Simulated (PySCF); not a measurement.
# Saddle-point search, with input and output: C$_{3}$H$_{8}$Ge

C$_{3}$H$_{8}$Ge, SMILES C1[CH2][GeH2][CH2]1, computed with PBE0-D3(BJ)/def2-SVP saddle search from the GFN2-xTB point and Hessian, gas phase (PySCF 2.14.0).

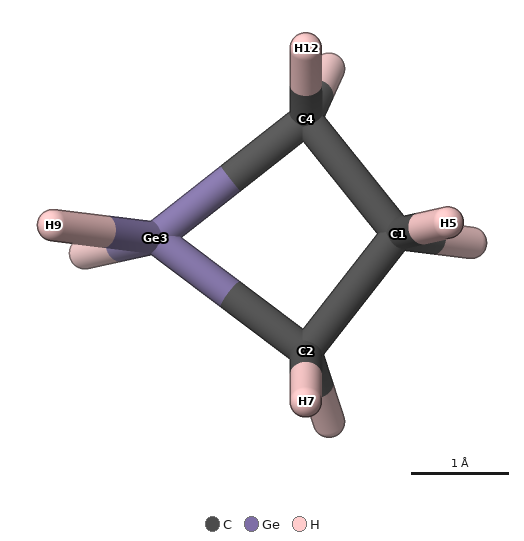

**Figure 1.** The structure as given in the input (stick view, seen on its broad side; atoms are numbered from 1 in the order of the input). Sticks mark near contacts. Bond lengths as drawn: C–C 1.55 Å, C–Ge 1.99 Å, C–H 1.09 Å and Ge–H 1.51 Å.

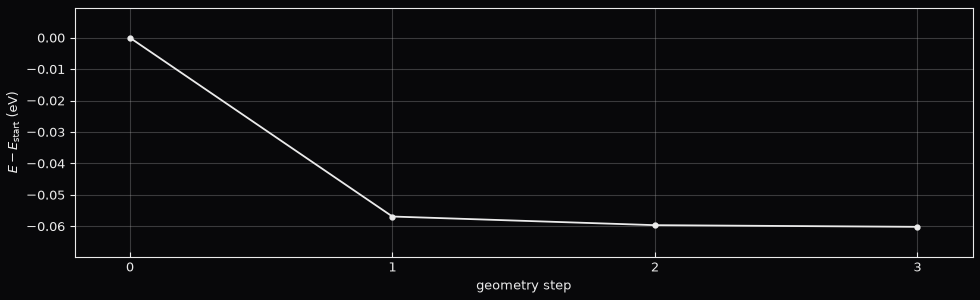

**Figure 2.** Progress of the saddle-point search, step by step (steps are counted from 0).

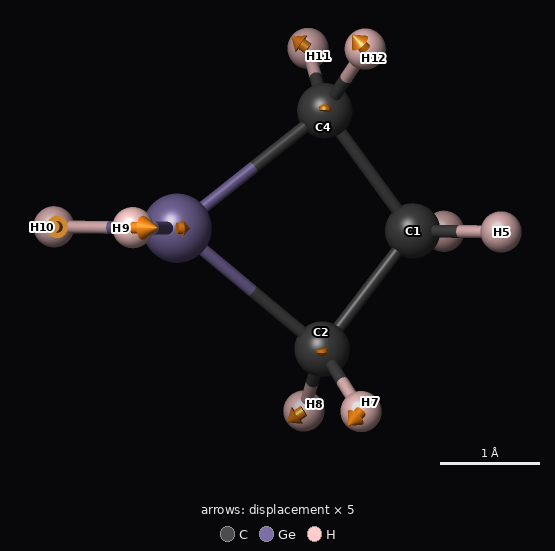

**Figure 3.** The starting structure with the displacements as orange arrows, magnified 5 times (ball-and-stick view, seen at a tilt). The two geometries are laid on each other by the best rigid fit. H9 moves most after the best rigid fit: 0.060 Å. Largest moves by element: H 0.060 Å, Ge 0.028 Å, C 0.016 Å. Among the contacts that change: Ge3–H10 1.511 → 1.543 Å, C1–H5 1.089 → 1.102 Å, C2–Ge3 1.988 → 1.978 Å, C1–C2 1.547 → 1.556 Å. Among the angles that change: H9–Ge3–H10 106.7° → 109.0°. Over 3 geometry steps the energy falls by 0.060 eV. Largest force component: 0.93 eV/Å at the start, 0.003 eV/Å at the end. (Atoms are counted from 1 in the order of the input.)

The input that produced these results follows, with the program's output.

Input file:
```
{"job": {"xc": "PBE0", "basis": "def2-SVP", "kind": "refine"}, "charge": 0, "multiplicity": 1}
C     -1.102083     0.122598    -0.143835
C     -0.312008    -1.168403     0.173988
Ge     1.398996    -0.155618     0.182644
C      0.002471     1.202823    -0.214471
H     -1.642202     0.039840    -1.086263
H     -1.832325     0.346686     0.632876
H     -0.416479    -1.926398    -0.599700
H     -0.606740    -1.619652     1.119276
H      2.419819    -0.466260    -0.887210
H      2.157120    -0.042842     1.484836
H     -0.128413     1.987091     0.528401
H      0.061844     1.680135    -1.190542
```

The first line tells a small driver script what to run in PySCF; the rest is the geometry in Å.

Run as:
```bash
OMP_NUM_THREADS=1 python <driver script> task.json out
```

Log:
```
step      E/eV     max force
  0    -59738.64378   0.9415
  1    -59738.70067   0.2232
  2    -59738.70342   0.0533
  3    -59738.70395   0.0037
```

Trajectory as extended XYZ (Å, eV, eV/Å), 4 frames, from step=0 to step=3:
```
12
Properties=species:S:1:pos:R:3:forces:R:3 step=0 energy=-59738.64378
C    -1.1021    0.1226   -0.1438    0.6400  -0.0720   0.0830
C    -0.3120   -1.1684    0.1740    0.0060   0.1310  -0.0230
Ge    1.3990   -0.1556    0.1826   -0.9280   0.1030  -0.1210
C     0.0025    1.2028   -0.2145   -0.0300  -0.1280   0.0210
H    -1.6422    0.0398   -1.0863   -0.2570  -0.0170  -0.3170
H    -1.8323    0.3467    0.6329   -0.3190   0.0820   0.2410
H    -0.4165   -1.9264   -0.5997    0.1020  -0.3480  -0.2620
H    -0.6067   -1.6197    1.1193    0.0310  -0.2330   0.3800
H     2.4198   -0.4663   -0.8872    0.2950  -0.1190  -0.4910
H     2.1571   -0.0428    1.4848    0.1800   0.0670   0.5520
H    -0.1284    1.9871    0.5284    0.1050   0.3250   0.2890
H     0.0618    1.6801   -1.1905    0.1760   0.2110  -0.3530
12
Properties=species:S:1:pos:R:3:forces:R:3 step=1 energy=-59738.70067
C    -1.0957    0.1220   -0.1423   -0.1300   0.0140  -0.0180
C    -0.3165   -1.1835    0.1756   -0.0110  -0.1020   0.0170
Ge    1.3718   -0.1525    0.1795    0.2200  -0.0240   0.0290
C     0.0020    1.2183   -0.2177    0.0150   0.1020  -0.0160
H    -1.6547    0.0410   -1.0896    0.0170   0.0040   0.0390
H    -1.8430    0.3487    0.6366    0.0250  -0.0090  -0.0330
H    -0.3941   -1.9580   -0.6029    0.0270   0.0410   0.0170
H    -0.5870   -1.6500    1.1354    0.0320   0.0330  -0.0240
H     2.4013   -0.4728   -0.9418   -0.1330   0.0430   0.1480
H     2.1256   -0.0305    1.5347   -0.0970  -0.0160  -0.1790
H    -0.1011    2.0151    0.5350    0.0210  -0.0460  -0.0110
H     0.0915    1.7022   -1.2026    0.0160  -0.0390   0.0310
12
Properties=species:S:1:pos:R:3:forces:R:3 step=2 energy=-59738.70342
C    -1.0968    0.1212   -0.1481    0.0150   0.0010   0.0170
C    -0.3147   -1.1841    0.1805   -0.0170  -0.0030  -0.0070
Ge    1.3713   -0.1530    0.1762   -0.0460   0.0050  -0.0080
C     0.0040    1.2200   -0.2132   -0.0160   0.0040  -0.0070
H    -1.6429    0.0376   -1.1010    0.0010  -0.0010  -0.0060
H    -1.8533    0.3473    0.6203    0.0020  -0.0010  -0.0050
H    -0.3880   -1.9655   -0.5902   -0.0060   0.0160   0.0020
H    -0.5765   -1.6395    1.1469   -0.0050   0.0160  -0.0070
H     2.3757   -0.4703   -0.9479    0.0450  -0.0070  -0.0070
H     2.1146   -0.0316    1.5196    0.0480  -0.0030   0.0230
H    -0.0932    2.0065    0.5495   -0.0100  -0.0160  -0.0010
H     0.0999    1.7114   -1.1926   -0.0110  -0.0120   0.0070
12
Properties=species:S:1:pos:R:3:forces:R:3 step=3 energy=-59738.70395
C    -1.0979    0.1218   -0.1451    0.0000   0.0000  -0.0020
C    -0.3161   -1.1838    0.1778    0.0000   0.0000   0.0010
Ge    1.3715   -0.1527    0.1781   -0.0030   0.0010   0.0000
C     0.0025    1.2192   -0.2158   -0.0010   0.0000   0.0010
H    -1.6504    0.0397   -1.0946    0.0010   0.0000   0.0010
H    -1.8490    0.3481    0.6284   -0.0010   0.0000  -0.0010
H    -0.3894   -1.9598   -0.5978    0.0000   0.0020  -0.0010
H    -0.5805   -1.6434    1.1411    0.0010   0.0030   0.0000
H     2.3880   -0.4704   -0.9382    0.0020   0.0000   0.0010
H     2.1209   -0.0321    1.5214    0.0020  -0.0010  -0.0020
H    -0.0963    2.0092    0.5427   -0.0010  -0.0030   0.0020
H     0.0967    1.7042   -1.1981   -0.0010  -0.0020   0.0010
```

Key numbers:

```tsv
quantity	value
outcome	converged
total energy	−2195.356896 hartree
hardware	1 CPU thread, shared host
wall time	24 s
peak memory	0.57 GiB
```

Hardware: one thread of AMD EPYC 7R13. The machine was shared with other jobs.
